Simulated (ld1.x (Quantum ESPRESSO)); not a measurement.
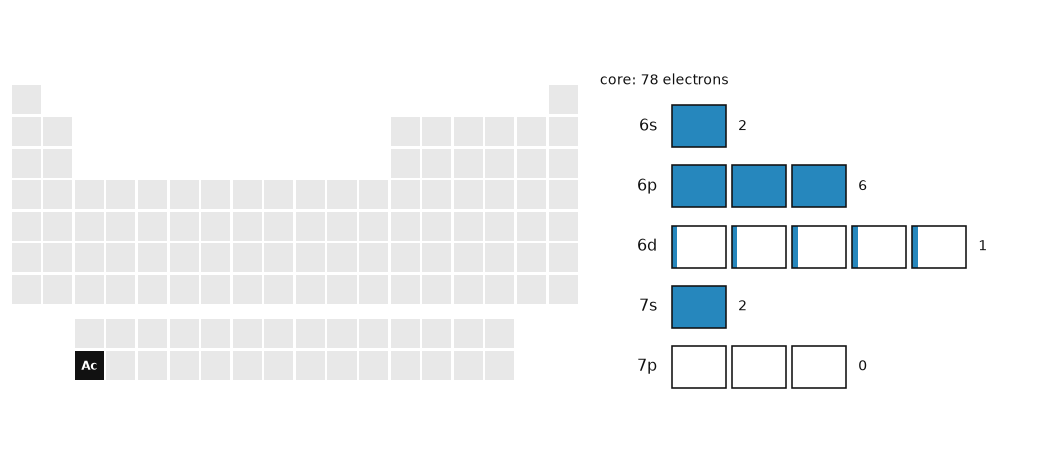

Left, the place of actinium in the periodic table; right, the valence shells of the reference configuration: a box for each of the 2l + 1 orbitals, shaded by the share of the shell that is filled, with the electron count at the right.

Pseudopotential generation, with input and output: Ac

Actinium (Ac, Z = 89), core [Xe] 4f14 5d10, reference valence 6s2 6p6 6d1 7s2 7p0, valence charge 11. Level asked for: PAW potential, BLYP, scalar-relativistic, made with ld1.x (Quantum ESPRESSO) 7.5.

**What the run reported**

| quantity | value |
| --- | --- |
| outcome | ended with an error |
| hardware | 1 CPU thread, shared host |

**What went wrong**

The generator stopped with the message “new_paw_hamiltonian: negative rho”. In words: the spherical valence density built from the smooth waves and the augmentation charge turned negative at some radius.

**The input**
```
 &input
   title='Ac', zed=89., rel=1, dft='BLYP', iswitch=3,
   config='[Rn] 5f-2 6d1 7s2 7p0',
   nld=4, rlderiv=4.85, eminld=-5.0, emaxld=5.0, deld=0.02
 /
 &inputp
   pseudotype=3, lpaw=.true., tm=.true., lloc=-2, rcloc=3.20,
   nlcc=.true., new_core_ps=.true., rcore=2.50,
   which_augfun='BESSEL', rmatch_augfun=1.60,
   file_pseudopw='Ac.UPF', file_wfcaegen='ae.wfc', file_wfcncgen='nc.wfc', file_beta='beta', file_chi='chi', file_wfcusgen='us.wfc'
 /
8
6S  1  0   2.00   0.00  2.10  2.60  0.0
7S  2  0   2.00   0.00  2.10  2.60  0.0
6P  2  1   6.00   0.00  2.55  2.85  0.0
7P  3  1   0.00   0.00  2.55  2.85  0.0
6D  3  2   1.00   0.00  3.20  4.45  0.0
6D  3  2   0.00   0.25  3.20  4.45  0.0
5F  4  3  -2.00   0.15  3.00  4.05  0.0
5F  4  3  -2.00   0.65  3.00  4.05  0.0
 &test
   configts(1)='6s2 6p6 6d1 7s2 7p0'
 /
```

Launched with:
```bash
ld1.x < Ac.in > Ac.out
```

**The program's output**
```
     Program LD1 v.7.5
     --------------------------- All-electron run ----------------------------

     Ac
     scalar relativistic calculation

     atomic number is 89.00
     dft =BLYP   lsd =0 sic =0 latt =0  beta=0.20 tr2=1.0E-14
     Exchange-correlation= BLYP
                           (   1   3   1   3   0   0   0)
     mesh =1289 r(mesh) = 100.62127 a.u. xmin = -7.00 dx = 0.01250
     1 Ry =  13.60569312 eV, c = 137.03599908

     n l     nl                  e(Ry)          e(Ha)          e(eV)
     1 0     1S 1( 2.00)     -7874.1779     -3937.0890   -107133.6485
     2 0     2S 1( 2.00)     -1453.6153      -726.8077    -19777.4438
     2 1     2P 1( 6.00)     -1220.0675      -610.0338    -16599.8644
     3 0     3S 1( 2.00)      -362.4515      -181.2258     -4931.4041
     3 1     3P 1( 6.00)      -297.0844      -148.5422     -4042.0391
     4 0     4S 1( 2.00)       -90.0235       -45.0118     -1224.8327
     4 1     4P 1( 6.00)       -68.6558       -34.3279      -934.1095
     3 2     3D 1(10.00)      -237.6276      -118.8138     -3233.0881
     5 0     5S 1( 2.00)       -19.2945        -9.6472      -262.5145
     5 1     5P 1( 6.00)       -12.8473        -6.4237      -174.7969
     4 2     4D 1(10.00)       -46.2198       -23.1099      -628.8530
     6 0     6S 1( 2.00)        -2.9689        -1.4844       -40.3938
     5 2     5D 1(10.00)        -5.8659        -2.9329       -79.8093
     4 3     4F 1(14.00)       -22.0800       -11.0400      -300.4131
     6 1     6P 1( 6.00)        -1.4618        -0.7309       -19.8889
     6 2     6D 1( 1.00)        -0.1521        -0.0761        -2.0698
     7 0     7S 1( 2.00)        -0.2782        -0.1391        -3.7845
     7 1     7P 1( 0.00)        -0.0776        -0.0388        -1.0564

     final scf error:  9.6E-15 reached in  30 iterations

     Etot =  -51410.182418 Ry,  -25705.091209 Ha, -699471.165372 eV

     Ekin =   59740.339516 Ry,   29870.169758 Ha,  812808.726519 eV
     Encl = -129529.234085 Ry,  -64764.617042 Ha,-1762335.009412 eV
     Eh   =   19270.665343 Ry,    9635.332672 Ha,  262190.758938 eV
     Exc  =    -891.953192 Ry,    -445.976596 Ha,  -12135.641417 eV

     normalization and overlap integrals

     s(1S/1S) =  1.000000  <r> =   0.0143  <r2> =    0.0003  r(max) =   0.0086
     s(2S/2S) =  1.000000  <r> =   0.0602  <r2> =    0.0043  r(max) =   0.0510
     s(2P/2P) =  1.000000  <r> =   0.0556  <r2> =    0.0038  r(max) =   0.0428
     s(3S/3S) =  1.000000  <r> =   0.1552  <r2> =    0.0276  r(max) =   0.1439
     s(3P/3P) =  1.000000  <r> =   0.1588  <r2> =    0.0293  r(max) =   0.1457
     s(4S/4S) =  1.000000  <r> =   0.3376  <r2> =    0.1286  r(max) =   0.3203
     s(4P/4P) =  1.000000  <r> =   0.3625  <r2> =    0.1492  r(max) =   0.3409
     s(3D/3D) =  1.000000  <r> =   0.1442  <r2> =    0.0243  r(max) =   0.1193
     s(5S/5S) =  1.000000  <r> =   0.7138  <r2> =    0.5693  r(max) =   0.6696
     s(5P/5P) =  1.000000  <r> =   0.8047  <r2> =    0.7267  r(max) =   0.7493
     s(4D/4D) =  1.000000  <r> =   0.3774  <r2> =    0.1639  r(max) =   0.3452
     s(6S/6S) =  1.000000  <r> =   1.5984  <r2> =    2.8546  r(max) =   1.4533
     s(5D/5D) =  1.000000  <r> =   0.9611  <r2> =    1.0504  r(max) =   0.8597
     s(4F/4F) =  1.000000  <r> =   0.3788  <r2> =    0.1688  r(max) =   0.3009
     s(6P/6P) =  1.000000  <r> =   1.9773  <r2> =    4.4048  r(max) =   1.7531
     s(6D/6D) =  1.000000  <r> =   3.5805  <r2> =   15.3791  r(max) =   2.6815
     s(7S/7S) =  1.000000  <r> =   4.3460  <r2> =   21.3636  r(max) =   3.7112
     s(7P/7P) =  1.000000  <r> =   6.5361  <r2> =   49.2362  r(max) =   5.3327

     ------------------------ End of All-electron run ------------------------

     --------------------- Generating PAW atomic setup --------------------

      Generating local potential from pseudized AE potential:
      Matching radius rcloc =   3.2000
      Enforcing V''(0)=0 (lloc=-2)

      Local pseudo, rcloc= 3.194 Estimated cut-off energy=     3.18 Ry

      Computing core charge for nlcc:

       r > 2.52 : true rho core
      Core charge pseudized with two Bessel functions
      Integrated core pseudo-charge :   0.98
      Wfc-us  6S rcutus= 2.615  Estimated cut-off energy=     8.21 Ry
      Wfc-us  7S rcutus= 2.615  Estimated cut-off energy=    16.53 Ry
      Wfc-us  6P rcutus= 2.819  Estimated cut-off energy=    10.63 Ry
      Wfc-us  7P rcutus= 2.819  Estimated cut-off energy=    18.92 Ry
      Wfc-us  6D rcutus= 4.421  Estimated cut-off energy=     5.96 Ry
      Wfc-us  6D rcutus= 4.421  Estimated cut-off energy=    10.04 Ry
      Wfc-us  5F rcutus= 4.000  Estimated cut-off energy=    16.14 Ry
      Wfc-us  5F rcutus= 4.000  Estimated cut-off energy=     9.04 Ry

     Required augmentation: BESSEL   radius:    1.600000
     Suggested rho cutoff for augmentation:  59.93 Ry

 %%%%%%%%%%%%%%%%%%%%%%%%%%%%%%%%%%%%%%%%%%%%%%%%%%%%%%%%%%%%%%%%%%%%%%%%%%%%%%
     Error in routine new_paw_hamiltonian (1):
     negative rho
 %%%%%%%%%%%%%%%%%%%%%%%%%%%%%%%%%%%%%%%%%%%%%%%%%%%%%%%%%%%%%%%%%%%%%%%%%%%%%%

     stopping ...
```

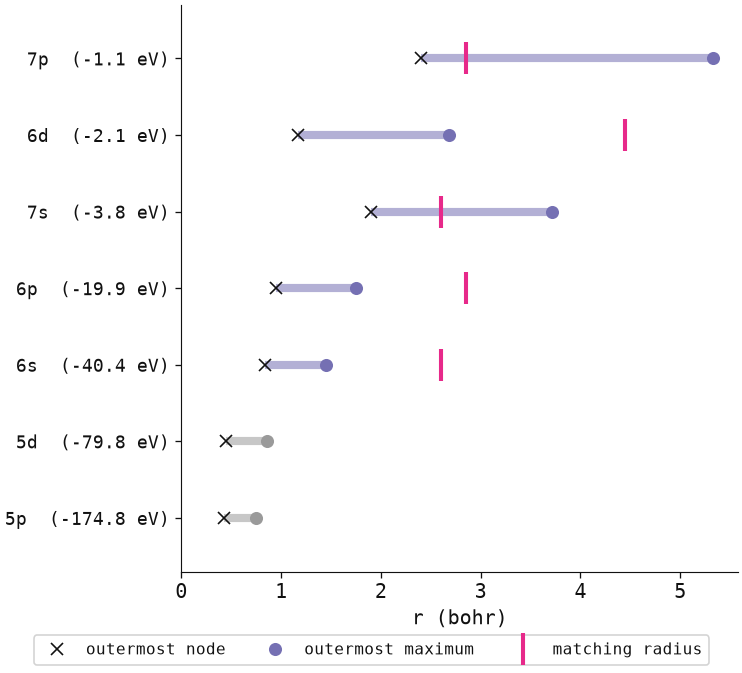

Outer shells of the all-electron reference atom: each bar runs from the outermost node (or the nucleus) to the outermost maximum of u(r); the tick is the radius chosen for the pseudo-wave. Shells without a tick have no pseudo-wave of their own. Levels, nodes and maxima are from ld1.x, scalar-relativistic.

- Radii against the shells: 6s: 2.60 bohr, outside the maximum; 6p: 2.85 bohr, outside the maximum; 7s: 2.60 bohr, between node and maximum; 6d: 4.45 bohr, outside the maximum; 7p: 2.85 bohr, between node and maximum.

The run behind this lasted 0.28 s of wall time on one thread (processor not recorded).
